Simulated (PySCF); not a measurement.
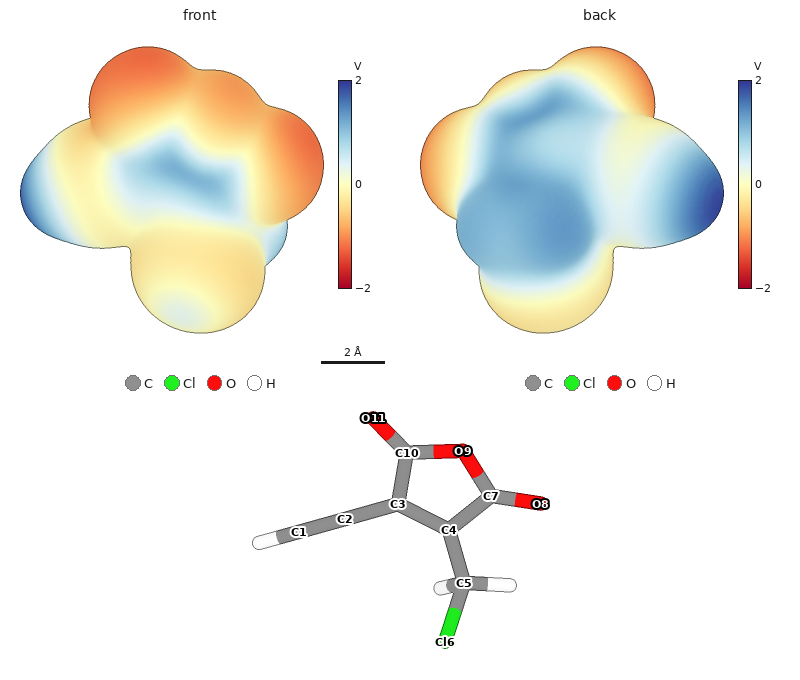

Figure. C7H3ClO3. The electrostatic potential painted on the density surface at 0.001 e/bohr³, seen from the front and from behind; the colour scale runs from red (negative) to blue (positive). The bare structure is drawn below in the same view.

Geometry: GFN2-xTB.

Method: PBE0/pcSseg-1, SCF density, gas phase, non-relativistic (PySCF).

```yaml
atoms:
  - { symbol: C, position_ang: [2.9006, 0.5817, -0.3486] }
  - { symbol: C, position_ang: [1.7100, 0.6111, -0.1790] }
  - { symbol: C, position_ang: [0.3284, 0.6501, 0.0165] }
  - { symbol: C, position_ang: [-0.5568, -0.3599, 0.1585] }
  - { symbol: C, position_ang: [-0.3582, -1.8224, 0.0983] }
  - { symbol: Cl, position_ang: [-0.2481, -2.3075, -1.6355] }
  - { symbol: C, position_ang: [-1.9020, 0.2468, 0.3372] }
  - { symbol: O, position_ang: [-2.9483, -0.2926, 0.5115] }
  - { symbol: O, position_ang: [-1.7530, 1.6133, 0.2914] }
  - { symbol: C, position_ang: [-0.4360, 1.9394, 0.1031] }
  - { symbol: O, position_ang: [-0.0385, 3.0563, 0.0336] }
  - { symbol: H, position_ang: [3.9393, 0.5593, -0.4980] }
  - { symbol: H, position_ang: [-1.2141, -2.3473, 0.5216] }
  - { symbol: H, position_ang: [0.5761, -2.1289, 0.5673] }
```

Describe the electrostatic potential map.

Answer. The most negative region (about −1.2 V, or −28 kcal/mol for a unit charge) lies over O8 and O11, the most positive (about +1.8 V, or +42 kcal/mol for a unit charge) over H12. Cl6 shows a σ-hole: about +0.3 V, or +7 kcal/mol for a unit charge at the tip opposite its bond, against about −0.2 V on its flanks.

What dipole moment does the calculation give?

Answer. Its dipole moment is 4.55 D.

Timing: the PBE0/pcSseg-1 NMR shielding run behind this (14 atoms in its input) needed 79 s on one thread of Arm Neoverse N1, with a peak memory of 0.94 GiB. The host was shared with other jobs, which can slow a run.
